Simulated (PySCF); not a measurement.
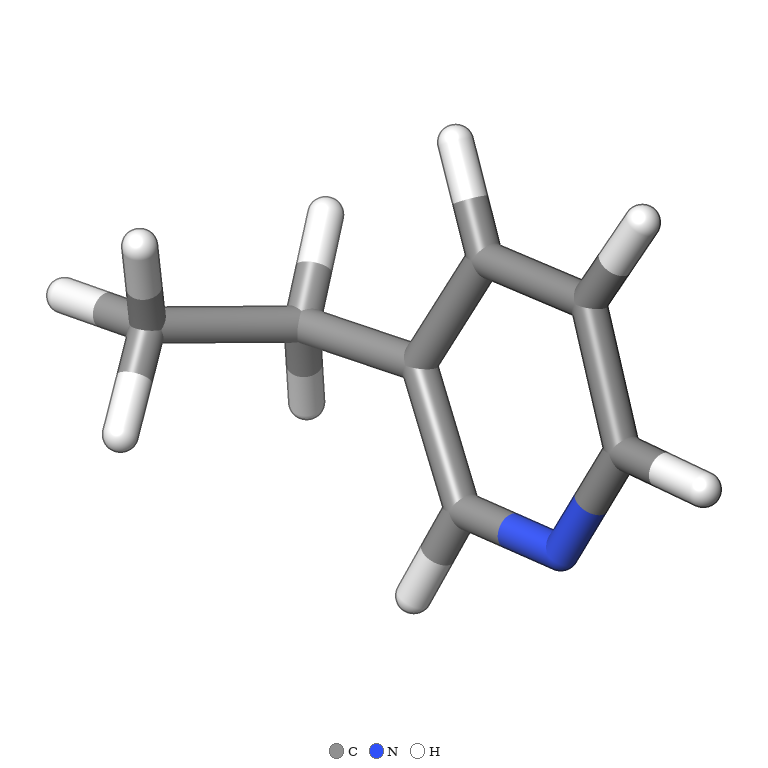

A stick model of a molecule.

The computed structure is the end point of a PBE0-D3(BJ)/def2-SVP optimisation. No frequency run is at hand to confirm it as a minimum.

Describe the molecule.

The molecule is C₇H₉N. Its SMILES string is `CCc1cccnc1`. Independent rings (smallest set): 1 of 6 members, 1 of them aromatic. The point group is C1. Coordination: 2 C tetrahedral; 5 C trigonal planar; 1 N bent.

The parts below concern this one geometry. Atoms keep their numbers from picture to picture.

**Excitation**

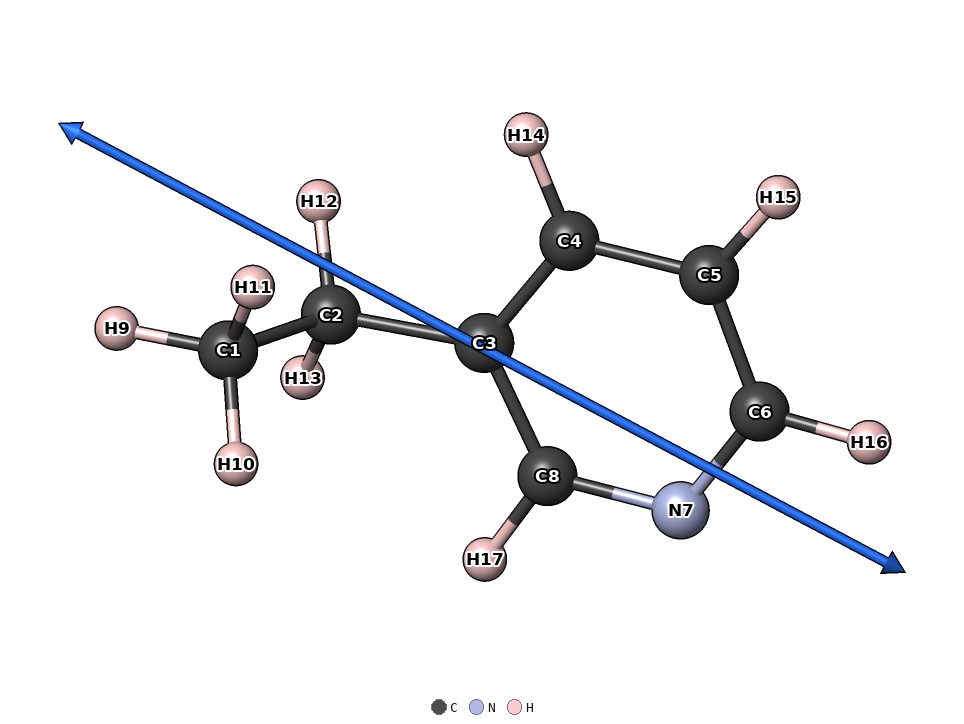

The double arrow shows the direction of the transition dipole to excited singlet state 4 (its length means nothing). No frequency run is at hand to confirm it as a minimum. Method: TDDFT B3LYP/def2-SVPD, vertical, gas phase, core orbitals frozen in the response (PySCF 2.14.0).

Where does the transition lie, and how strong is it?

6.12 eV (203 nm), oscillator strength 0.074, mainly HOMO−1 → LUMO+1 (weight 0.72); transition dipole 1.79 D.

**NMR shielding**

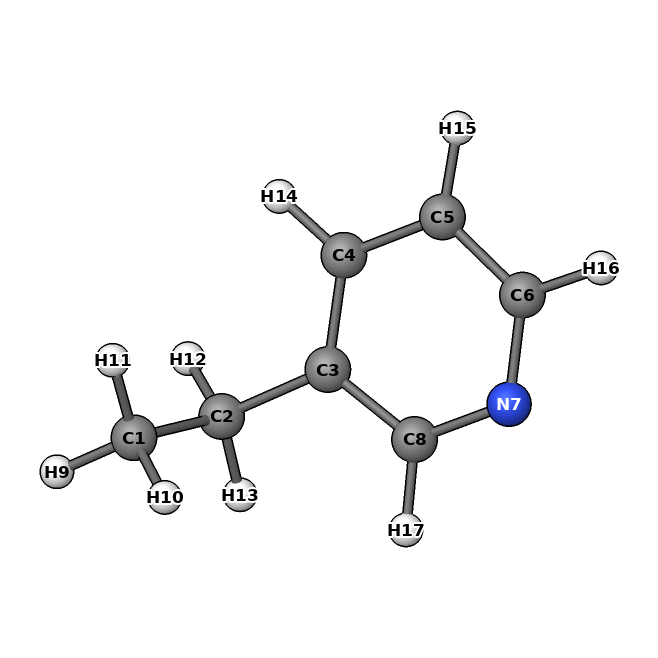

The questions are on isotropic NMR shieldings of the C atoms. No frequency run is at hand to confirm it as a minimum. Level of theory: GIAO ωB97X-D/pcSseg-1 NMR shielding, non-relativistic, IEF-PCM chloroform (PySCF 2.14.0).

Give the isotropic NMR shieldings of the C atoms atom by atom.

| atom | σ (ppm) |
| --- | --- |
| C1 | 163.8 |
| C2 | 155.5 |
| C3 | 37.2 |
| C4 | 40.3 |
| C5 | 54.3 |
| C6 | 30.2 |
| C8 | 27.3 |

**Levels of theory compared**

No frequency run is at hand to confirm it as a minimum. Program: PySCF 2.14.0.

Tabulate HOMO energy (eV) at these levels: B3LYP/def2-SVPD; B3LYP/def2-SVPD in chloroform (IEF-PCM); B3LYP/def2-SVPD in dimethylsulfoxide (IEF-PCM); PBE0/pcSseg-1 in chloroform (IEF-PCM); PBE0/pcSseg-1 in dimethylsulfoxide (IEF-PCM); WP04/pcSseg-1 in chloroform (IEF-PCM); ωB97X-D/pcSseg-1 in chloroform (IEF-PCM).

```tsv
level	HOMO energy (eV)
B3LYP/def2-SVPD	−7.03
B3LYP/def2-SVPD in chloroform (IEF-PCM)	−7.13
B3LYP/def2-SVPD in dimethylsulfoxide (IEF-PCM)	−7.14
PBE0/pcSseg-1 in chloroform (IEF-PCM)	−7.37
PBE0/pcSseg-1 in dimethylsulfoxide (IEF-PCM)	−7.39
WP04/pcSseg-1 in chloroform (IEF-PCM)	−8.45
ωB97X-D/pcSseg-1 in chloroform (IEF-PCM)	−9.13
```

**Ring current**

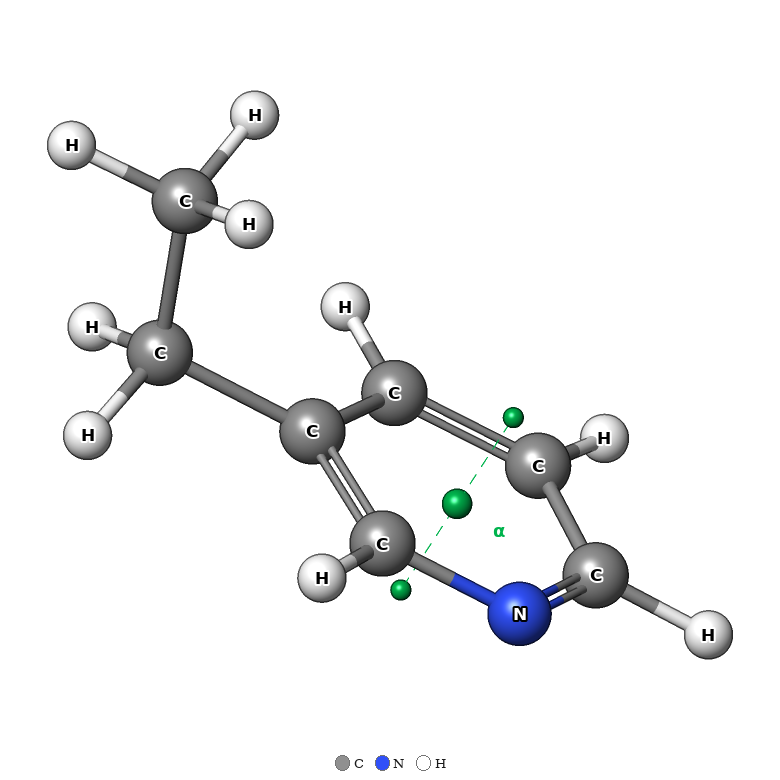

The small points mark where nucleus-independent chemical shifts (NICS) were computed: at the centre of each lettered ring and 1 Å above and below it. No frequency run is at hand to confirm it as a minimum. Level of theory: GIAO PBE0/pcSseg-1 NMR shielding, non-relativistic, IEF-PCM chloroform (PySCF 2.14.0).

Give NICS(0), NICS(1) and the out-of-plane component NICS(1)zz for each ring (means of the two sides).

| ring | members | NICS(0) | NICS(1) | NICS(1)zz |
| --- | --- | --- | --- | --- |
| α | C5N | −7.4 | −11.2 | −28.2 |

Values in ppm.

What do the values say about the ring currents?

Ring α: diatropic, as in an aromatic ring. NICS is one index among several.

Wall times with 17 atoms in the input: WP04/pcSseg-1 NMR shielding, 17 s; PBE0/pcSseg-1 NMR shielding (2 runs), 17 to 19 s each; wB97X-D/pcSseg-1 NMR shielding, 23 s; TDDFT B3LYP/def2-SVPD (3 runs), 29 to 33 s each; PBE0-D3(BJ)/def2-SVP geometry optimisation, 37 s. They ran on one thread of Intel Xeon 6975P-C. This isn't a like-for-like benchmark. The hosts were shared with other jobs.
